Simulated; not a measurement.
# Geometry relaxation of C$_{2}$H$_{4}$AlCl (charge +1)

The run: geometry relaxation of C$_{2}$H$_{4}$AlCl, charge +1, multiplicity 2. Method and program: HF/6-31G*, UHF.

The geometry was optimised with HF/6-31G*. Figures and captions count atoms from 1; the log counts them from 0 in places.

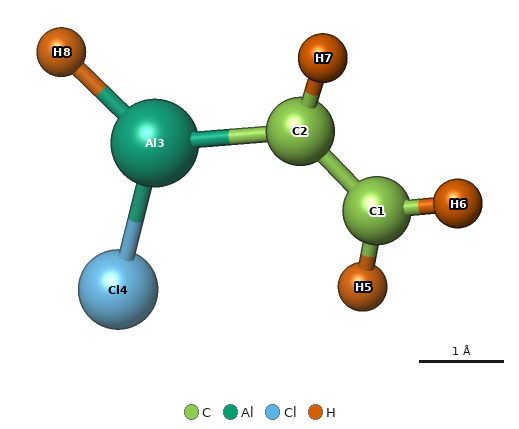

Figure 1. The structure as given in the input (ball-and-stick view, seen at an oblique angle; atoms are numbered from 1 in the order of the input). Sticks mark near contacts. Bond lengths as drawn: Al–C 1.94 Å, Al–Cl 2.12 Å, Al–H 1.57 Å, C–C 1.33 Å and C–H 1.08 Å.

**Summary**

```csv
quantity,value
outcome,converged
total energy,−779.188825 hartree
basis functions,76
largest force,0.010 eV/Å
⟨S²⟩,0.789
SCF solution under orbital rotations,stable
hardware,"1 thread of Arm Neoverse V1, 24 GiB of memory available, shared host"
wall time,57 s
peak memory,0.21 GiB
```

**The input**
```yaml
crystal:
  periodic: [false, false, false]
  atoms:
    - {symbol: C, position_ang: [-0.358390, 1.322505, -0.308165]}
    - {symbol: C, position_ang: [0.443395, 0.480106, 0.338845]}
    - {symbol: Al, position_ang: [0.275426, -1.447109, 0.209297]}
    - {symbol: Cl, position_ang: [-1.262398, -2.222498, -1.024200]}
    - {symbol: H, position_ang: [-1.155335, 0.981923, -0.947838]}
    - {symbol: H, position_ang: [-0.258046, 2.393930, -0.230644]}
    - {symbol: H, position_ang: [1.213763, 0.921449, 0.956912]}
    - {symbol: H, position_ang: [1.193684, -2.487506, 0.950093]}
basis:
  gaussian:
    orbitals: "6-31G*"
total_charge: 1
magnetization:
  spin_polarized: true
  initial_magnetization: 1
hamiltonian:
  xc: hf
relax: {}
```

Command:
```bash
dft run job.yaml --threads 1 --pin off --max-ram 3480MiB --events-out events.jsonl --progress --plain --runs-dir runs
```

**Output**
```
The last accepted step is kept in runs//last_step.txt (removed where the run ends without a failure and the disk answers)
Functional definition: HF
  name "HF"
  exchange = exact_x
  correlation = 0
825 factors; integrals over basis functions are off by at most 3.8e-4 eV
mean field evaluation 1: about -21196.9057 eV, gradient 2.4e1 eV
mean field evaluation 2: about -21196.9681 eV, gradient 2.3e1 eV
mean field evaluation 4: about -21200.8260 eV, gradient 2.6e0 eV
mean field evaluation 8: about -21201.0862 eV, gradient 6.9e-1 eV
mean field evaluation 16: about -21201.1788 eV, gradient 9.1e-2 eV
mean field evaluation 32: about -21199.8023 eV, gradient 1.6e1 eV
mean field evaluation 64: about -21202.2106 eV, gradient 3.1e-1 eV
mean field evaluation 96: about -21200.4166 eV, gradient 7.4e-1 eV
mean field evaluation 128: about -21200.4740 eV, gradient 6.2e0 eV
mean field evaluation 160: about -21199.9417 eV, gradient 9.3e0 eV
mean field evaluation 192: about -21201.1791 eV, gradient 4.0e-3 eV
mean field -21202.21845778 eV, -779.1671569437 hartree, gradient 2.9e-6 eV, S^2 0.753935; 2 other end points of the search recorded, 0 dependent functions left out
the calculation of the forces begins
reference -21202.21845778 eV, -779.1671569437 hartree; 23, 22 occupied and 53, 54 virtual orbitals, 825 factors
relax step   1: F+E_penalty+E_count = -21202.21845778 eV  Δ(F+E_penalty+E_count) = +0.000e0 eV  max|allowed force component| = 3.529e0 eV/Å  Δτ_max = 0.0000 Å  (347 SCF iters, accepted)
these checks for a lower state are left out or cut short: starts, cluster_reference, orbital_swaps, neighbouring_geometries, increment
825 factors; integrals over basis functions are off by at most 3.9e-4 eV
mean field evaluation 224: about -21201.0848 eV, gradient 5.0e0 eV
mean field -21202.63648828 eV, -779.1825192813 hartree, gradient 2.4e-5 eV, S^2 0.754020; 1 other end points of the search recorded, 0 dependent functions left out
[... from here on the field's lines of each further geometry are left out, up to the last ...]
relax step   2: F+E_penalty+E_count = -21202.63648828 eV  Δ(F+E_penalty+E_count) = -4.180e-1 eV  max|allowed force component| = 9.926e-1 eV/Å  Δτ_max = 0.1472 Å  (148 SCF iters, accepted)
relax step   3: F+E_penalty+E_count = -21202.67577738 eV  Δ(F+E_penalty+E_count) = -3.929e-2 eV  max|allowed force component| = 1.170e-1 eV/Å  Δτ_max = 0.0395 Å  (130 SCF iters, accepted)
relax step   4: F+E_penalty+E_count = -21202.67665564 eV  Δ(F+E_penalty+E_count) = -8.783e-4 eV  max|allowed force component| = 3.792e-2 eV/Å  Δτ_max = 0.0076 Å  (111 SCF iters, accepted)
relax step   5: F+E_penalty+E_count = -21202.67571933 eV  Δ(F+E_penalty+E_count) = +9.363e-4 eV  max|allowed force component| = 1.254e-1 eV/Å  Δτ_max = 0.0106 Å  (111 SCF iters, rejected (line search))
relax step   6: F+E_penalty+E_count = -21202.67678722 eV  Δ(F+E_penalty+E_count) = -1.316e-4 eV  max|allowed force component| = 1.246e-2 eV/Å  Δτ_max = 0.0053 Å  (109 SCF iters, accepted)
relax step   7: F+E_penalty+E_count = -21202.68313443 eV  Δ(F+E_penalty+E_count) = -6.347e-3 eV  max|allowed force component| = 9.287e-2 eV/Å  Δτ_max = 0.0713 Å  (77 SCF iters, accepted)
relax step   8: F+E_penalty+E_count = -21202.69243442 eV  Δ(F+E_penalty+E_count) = -9.300e-3 eV  max|allowed force component| = 2.301e-1 eV/Å  Δτ_max = 0.0500 Å  (50 SCF iters, accepted)
relax step   9: F+E_penalty+E_count = -21202.73762919 eV  Δ(F+E_penalty+E_count) = -4.519e-2 eV  max|allowed force component| = 1.067e0 eV/Å  Δτ_max = 0.2000 Å  (69 SCF iters, accepted)
relax step  10: F+E_penalty+E_count = -21202.74811048 eV  Δ(F+E_penalty+E_count) = -1.048e-2 eV  max|allowed force component| = 1.218e0 eV/Å  Δτ_max = 0.1956 Å  (63 SCF iters, accepted)
relax step  11: F+E_penalty+E_count = -21202.78550596 eV  Δ(F+E_penalty+E_count) = -3.740e-2 eV  max|allowed force component| = 5.267e-1 eV/Å  Δτ_max = 0.0697 Å  (49 SCF iters, accepted)
relax step  12: F+E_penalty+E_count = -21202.79865768 eV  Δ(F+E_penalty+E_count) = -1.315e-2 eV  max|allowed force component| = 3.190e-1 eV/Å  Δτ_max = 0.0301 Å  (55 SCF iters, accepted)
relax step  13: F+E_penalty+E_count = -21202.80456170 eV  Δ(F+E_penalty+E_count) = -5.904e-3 eV  max|allowed force component| = 7.606e-2 eV/Å  Δτ_max = 0.0762 Å  (46 SCF iters, accepted)
relax step  14: F+E_penalty+E_count = -21202.80563321 eV  Δ(F+E_penalty+E_count) = -1.072e-3 eV  max|allowed force component| = 1.342e-1 eV/Å  Δτ_max = 0.0591 Å  (46 SCF iters, accepted)
relax step  15: F+E_penalty+E_count = -21202.80662445 eV  Δ(F+E_penalty+E_count) = -9.912e-4 eV  max|allowed force component| = 7.062e-2 eV/Å  Δτ_max = 0.0267 Å  (53 SCF iters, accepted)
relax step  16: F+E_penalty+E_count = -21202.80733956 eV  Δ(F+E_penalty+E_count) = -7.151e-4 eV  max|allowed force component| = 7.630e-2 eV/Å  Δτ_max = 0.0442 Å  (52 SCF iters, accepted)
relax step  17: F+E_penalty+E_count = -21202.80787975 eV  Δ(F+E_penalty+E_count) = -5.402e-4 eV  max|allowed force component| = 4.397e-2 eV/Å  Δτ_max = 0.0231 Å  (46 SCF iters, accepted)
relax step  18: F+E_penalty+E_count = -21202.80799437 eV  Δ(F+E_penalty+E_count) = -1.146e-4 eV  max|allowed force component| = 1.308e-2 eV/Å  Δτ_max = 0.0153 Å  (43 SCF iters, accepted)
relax step  19: F+E_penalty+E_count = -21202.80805369 eV  Δ(F+E_penalty+E_count) = -5.932e-5 eV  max|allowed force component| = 1.136e-2 eV/Å  Δτ_max = 0.0073 Å  (38 SCF iters, accepted)
the calculation of the forces begins
reference -21202.80806985 eV, -779.1888247874 hartree; 23, 22 occupied and 53, 54 virtual orbitals, 825 factors
relax step  20: F+E_penalty+E_count = -21202.80806985 eV  Δ(F+E_penalty+E_count) = -1.615e-5 eV  max|allowed force component| = 8.495e-3 eV/Å  Δτ_max = 0.0053 Å  (36 SCF iters, accepted)
825 factors; integrals over basis functions are off by at most 3.8e-4 eV
mean field evaluation 416: about -21198.3130 eV, gradient 5.9e0 eV
```

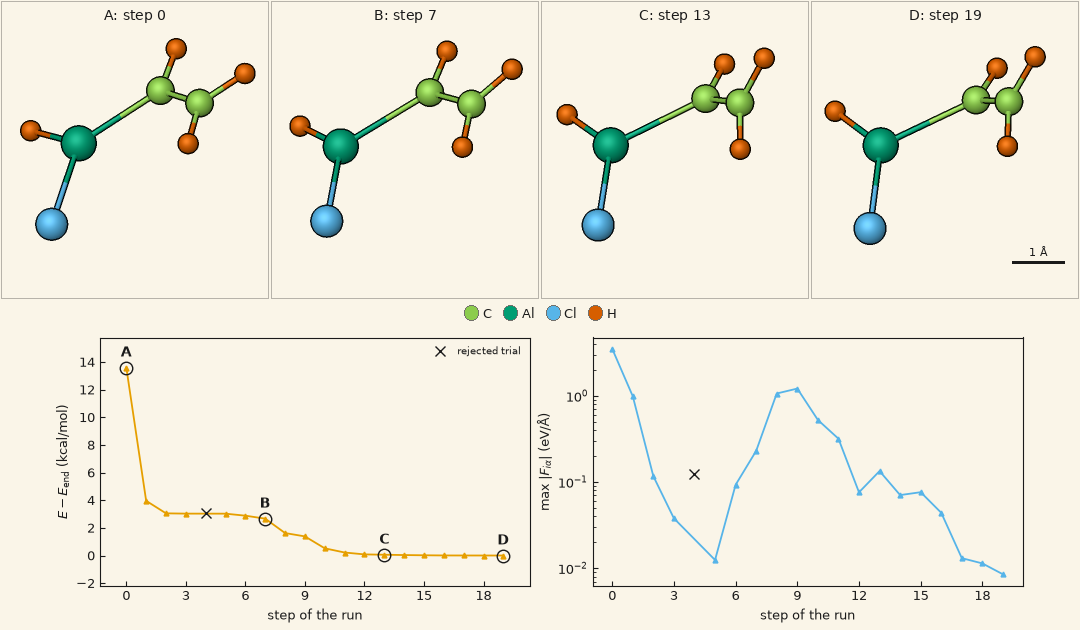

Figure 2. Frames of the relaxation (ball-and-stick view, seen at a tilt) above the curves, on which the letters mark them (the first geometry is step 0 here and step 1 in the log).

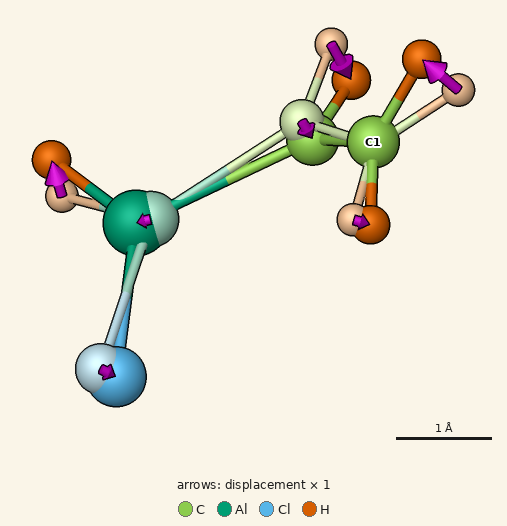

Figure 3. Start (faint) and end (solid) with the displacements as pink arrows, at true length (ball-and-stick view, seen at a tilt). The two geometries are laid on each other by the best rigid fit. Over 19 geometry steps the energy falls by 13.6 kcal/mol. Largest force component: 3.5 eV/Å at the start, 0.0085 eV/Å at the end. The line search rejected the trial step at point 4 (counted from 0) and went back. H6 moves most after the best rigid fit: 0.55 Å. Largest moves by element: H 0.55 Å, C 0.24 Å, Cl 0.19 Å, Al 0.16 Å. Among the contacts that change: C2–Al3 1.939 → 2.084 Å, Al3–Cl4 2.118 → 2.061 Å, C1–C2 1.331 → 1.373 Å, Al3–H8 1.573 → 1.549 Å. Among the angles that change: Cl4–Al3–H8 117.1° → 134.8°, C2–Al3–H8 125.1° → 116.1°, C2–Al3–Cl4 117.8° → 109.1°. (Atoms are counted from 1 in the order of the input.)

```
mean field -21202.80806985 eV, -779.1888247874 hartree, gradient 2.6e-5 eV, S^2 0.789494; 1 other end points of the search recorded, 0 dependent functions left out
the calculation of the forces begins
reference -21202.80806985 eV, -779.1888247874 hartree; 23, 22 occupied and 53, 54 virtual orbitals, 825 factors
Total energy: -21202.80806985 eV, -779.1888247874 hartree
Atom 0 at    -0.343575     1.342851    -0.363502 Å, force    -0.008495    -0.003468    -0.003910 eV/Å
Atom 1 at     0.262861     0.457525     0.493255 Å, force     0.002088     0.006335    -0.000355 eV/Å
Atom 2 at     0.306001    -1.598646     0.155879 Å, force     0.004660    -0.005736    -0.000455 eV/Å
Atom 3 at    -1.375068    -2.143394    -0.904824 Å, force     0.002975     0.000683     0.002487 eV/Å
Atom 4 at    -1.269686     1.105419    -0.861237 Å, force     0.003251    -0.000128     0.002241 eV/Å
Atom 5 at     0.117515     2.288639    -0.605317 Å, force     0.004278    -0.002692     0.003326 eV/Å
Atom 6 at     0.861486     0.846074     1.307645 Å, force    -0.000682     0.000187     0.000128 eV/Å
Atom 7 at     1.532565    -2.355669     0.722401 Å, force    -0.008075     0.004818    -0.003461 eV/Å
Dipole moment:     0.629891     1.344263     0.418564 e Å
```

**Trajectory as extended XYZ (Å, eV, eV/Å), 13 of the 20 frames kept, from step=1 to step=20**
```
8
Properties=species:S:1:pos:R:3:forces:R:3 step=1 energy=-21202.21846
C    -0.3584    1.3225   -0.3082   -2.9246   3.5293  -2.3614
C     0.4434    0.4801    0.3388    2.8466  -1.5401   2.2928
Al    0.2754   -1.4471    0.2093   -0.3980  -3.2232  -0.3107
Cl   -1.2624   -2.2225   -1.0242    0.5087   0.7588   0.4066
H    -1.1553    0.9819   -0.9478   -0.0209  -0.0640  -0.0164
H    -0.2580    2.3939   -0.2306    0.0022   0.0059   0.0016
H     1.2138    0.9214    0.9569   -0.0140   0.0136  -0.0111
H     1.1937   -2.4875    0.9501    0.0001   0.5196  -0.0014
8
Properties=species:S:1:pos:R:3:forces:R:3 step=3 energy=-21202.67578
C    -0.3922    1.3610   -0.3352   -0.0987   0.1170  -0.0829
C     0.4380    0.4368    0.3349    0.0628   0.0391   0.0510
Al    0.2835   -1.6182    0.2161   -0.0236  -0.1145  -0.0196
Cl   -1.2828   -2.1129   -1.0411    0.0350   0.0221   0.0282
H    -1.1921    1.0309   -0.9767    0.0362  -0.0396   0.0316
H    -0.2603    2.4260   -0.2337    0.0319  -0.0385   0.0255
H     1.2049    0.8878    0.9504   -0.0280   0.0055  -0.0213
H     1.2930   -2.4686    1.0297   -0.0156   0.0089  -0.0126
8
Properties=species:S:1:pos:R:3:forces:R:3 step=4 energy=-21202.67666
C    -0.3927    1.3623   -0.3374   -0.0379   0.0114   0.0002
C     0.4389    0.4396    0.3361    0.0182   0.0066   0.0021
Al    0.2846   -1.6232    0.2166    0.0089   0.0061   0.0059
Cl   -1.2812   -2.1074   -1.0404   -0.0110   0.0000  -0.0087
H    -1.1925    1.0257   -0.9742    0.0136  -0.0096   0.0036
H    -0.2597    2.4264   -0.2351    0.0158  -0.0101  -0.0018
H     1.2032    0.8953    0.9505   -0.0080  -0.0021  -0.0016
H     1.2915   -2.4758    1.0282    0.0005  -0.0022   0.0002
8
Properties=species:S:1:pos:R:3:forces:R:3 step=6 energy=-21202.67679
C    -0.3936    1.3614   -0.3367   -0.0125   0.0024  -0.0013
C     0.4390    0.4402    0.3377    0.0086   0.0015  -0.0032
Al    0.2856   -1.6228    0.2160    0.0076   0.0079   0.0030
Cl   -1.2811   -2.1041   -1.0413   -0.0071  -0.0002  -0.0058
H    -1.1941    1.0227   -0.9713    0.0005  -0.0039   0.0076
H    -0.2572    2.4255   -0.2397    0.0097  -0.0045  -0.0062
H     1.2021    0.8970    0.9524   -0.0079  -0.0011   0.0061
H     1.2914   -2.4770    1.0272    0.0011  -0.0022  -0.0003
8
Properties=species:S:1:pos:R:3:forces:R:3 step=7 energy=-21202.68313
C    -0.3977    1.3598   -0.3330    0.0929  -0.0610   0.0188
C     0.4309    0.4421    0.3522   -0.0492   0.0642  -0.0636
Al    0.2907   -1.6223    0.2116    0.0361   0.0208  -0.0417
Cl   -1.2713   -2.0959   -1.0551   -0.0086  -0.0026   0.0047
H    -1.2265    1.0166   -0.9276   -0.0528   0.0280   0.0644
H    -0.2152    2.4215   -0.2972    0.0200  -0.0376  -0.0605
H     1.1840    0.9019    0.9765   -0.0393  -0.0114   0.0719
H     1.2971   -2.4810    1.0169    0.0009  -0.0003   0.0061
8
Properties=species:S:1:pos:R:3:forces:R:3 step=9 energy=-21202.73763
C    -0.3940    1.3486   -0.3356    0.5395   0.3834   0.0509
C     0.3968    0.4486    0.3994   -0.5834   0.4638  -0.4494
Al    0.3227   -1.6166    0.1737   -0.0035  -0.0140  -0.0470
Cl   -1.2693   -2.0824   -1.0588    0.0309   0.0026   0.0180
H    -1.3190    1.0254   -0.7995    0.1864   0.2035   0.1766
H    -0.0653    2.3958   -0.4952   -0.3308  -1.0675   0.0483
H     1.0766    0.8997    1.1012    0.1348   0.0046   0.2203
H     1.3435   -2.4763    0.9592    0.0260   0.0234  -0.0177
8
Properties=species:S:1:pos:R:3:forces:R:3 step=11 energy=-21202.78551
C    -0.3922    1.3438   -0.3242    0.2112   0.0219  -0.0143
C     0.3246    0.4522    0.4620   -0.0924   0.5267  -0.2385
Al    0.2872   -1.6061    0.1974    0.0203  -0.1227  -0.1614
Cl   -1.2388   -2.1018   -1.1088    0.0570   0.0255   0.1180
H    -1.3748    1.0940   -0.7021    0.1414   0.1167   0.0676
H     0.0400    2.3011   -0.6298   -0.2193  -0.4924   0.1366
H     1.0479    0.8852    1.1432   -0.0529  -0.1197   0.0802
H     1.3982   -2.4257    0.9066   -0.0653   0.0440   0.0118
8
Properties=species:S:1:pos:R:3:forces:R:3 step=12 energy=-21202.79866
C    -0.3853    1.3452   -0.3289    0.1186  -0.1295   0.0403
C     0.3315    0.4559    0.4485   -0.0844   0.3190  -0.0313
Al    0.2987   -1.6063    0.1739    0.0199  -0.0609  -0.0679
Cl   -1.2563   -2.1128   -1.0878    0.0387   0.0237   0.0651
H    -1.3637    1.0997   -0.7092    0.0084   0.0396  -0.0004
H     0.0389    2.2963   -0.6218   -0.0452  -0.0898   0.0151
H     1.0275    0.8800    1.1647   -0.0286  -0.1233  -0.0132
H     1.4008   -2.4152    0.9048   -0.0273   0.0212  -0.0078
8
Properties=species:S:1:pos:R:3:forces:R:3 step=14 energy=-21202.80563
C    -0.3676    1.3434   -0.3417   -0.0115  -0.1342  -0.1044
C     0.2885    0.4642    0.4829   -0.0029  -0.0053   0.0633
Al    0.3066   -1.5977    0.1565   -0.0404   0.0177  -0.0083
Cl   -1.3211   -2.1211   -0.9965    0.0202   0.0023   0.0171
H    -1.3238    1.1061   -0.7822    0.0348   0.0162   0.0551
H     0.0914    2.2717   -0.6397    0.0194   0.0999   0.0305
H     0.9420    0.8505    1.2567   -0.0288   0.0032  -0.0470
H     1.4760   -2.3744    0.8083    0.0092   0.0002  -0.0063
8
Properties=species:S:1:pos:R:3:forces:R:3 step=15 energy=-21202.80662
C    -0.3587    1.3402   -0.3524   -0.0427   0.0007   0.0500
C     0.2809    0.4623    0.4871   -0.0142  -0.0360  -0.0403
Al    0.3051   -1.5982    0.1536   -0.0152   0.0075   0.0193
Cl   -1.3359   -2.1300   -0.9761    0.0230   0.0039   0.0145
H    -1.3146    1.1102   -0.7978    0.0706  -0.0163   0.0180
H     0.0993    2.2767   -0.6313    0.0190   0.0150  -0.0045
H     0.9243    0.8449    1.2704   -0.0298   0.0242  -0.0363
H     1.4917   -2.3635    0.7908   -0.0107   0.0010  -0.0207
8
Properties=species:S:1:pos:R:3:forces:R:3 step=17 energy=-21202.80788
C    -0.3474    1.3429   -0.3599   -0.0279   0.0102  -0.0340
C     0.2677    0.4588    0.4910    0.0254  -0.0112   0.0440
Al    0.3027   -1.5993    0.1605    0.0123  -0.0026  -0.0236
Cl   -1.3639   -2.1411   -0.9249    0.0048   0.0034   0.0135
H    -1.2802    1.1063   -0.8456    0.0043  -0.0014   0.0080
H     0.1119    2.2869   -0.6116    0.0122  -0.0003   0.0077
H     0.8786    0.8473    1.2971   -0.0171  -0.0038  -0.0184
H     1.5228   -2.3591    0.7376   -0.0138   0.0055   0.0028
8
Properties=species:S:1:pos:R:3:forces:R:3 step=18 energy=-21202.80799
C    -0.3453    1.3428   -0.3624   -0.0070   0.0122  -0.0052
C     0.2669    0.4577    0.4902    0.0026   0.0008   0.0063
Al    0.3077   -1.5989    0.1529    0.0004  -0.0060   0.0131
Cl   -1.3718   -2.1412   -0.9118    0.0089   0.0008   0.0010
H    -1.2741    1.1051   -0.8550    0.0051  -0.0035   0.0022
H     0.1128    2.2898   -0.6061    0.0042  -0.0103   0.0057
H     0.8690    0.8451    1.3029   -0.0049   0.0008  -0.0108
H     1.5269   -2.3576    0.7336   -0.0092   0.0052  -0.0124
8
Properties=species:S:1:pos:R:3:forces:R:3 step=20 energy=-21202.80807
C    -0.3436    1.3429   -0.3635   -0.0085  -0.0035  -0.0039
C     0.2629    0.4575    0.4933    0.0021   0.0063  -0.0004
Al    0.3060   -1.5986    0.1559    0.0047  -0.0057  -0.0005
Cl   -1.3751   -2.1434   -0.9048    0.0030   0.0007   0.0025
H    -1.2697    1.1054   -0.8612    0.0033  -0.0001   0.0022
H     0.1175    2.2886   -0.6053    0.0043  -0.0027   0.0033
H     0.8615    0.8461    1.3076   -0.0007   0.0002   0.0001
H     1.5326   -2.3557    0.7224   -0.0081   0.0048  -0.0035
```

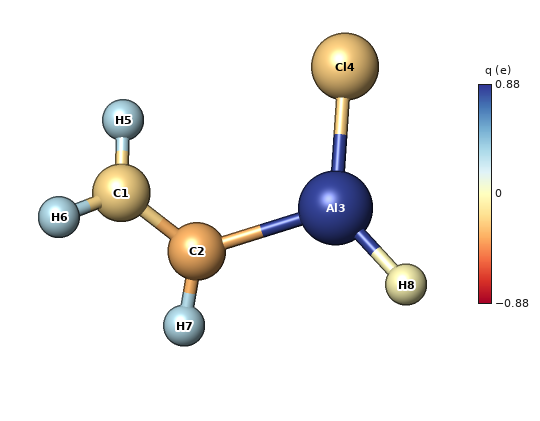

Figure 4. Mulliken charges, as the colour of each atom (ball-and-stick view, seen on its broad side; atoms are numbered from 1 in the order of the input; Mulliken charges depend strongly on the basis). By element: C −0.32 to −0.20, Al +0.84, Cl −0.23 and H −0.04 to +0.32 e.
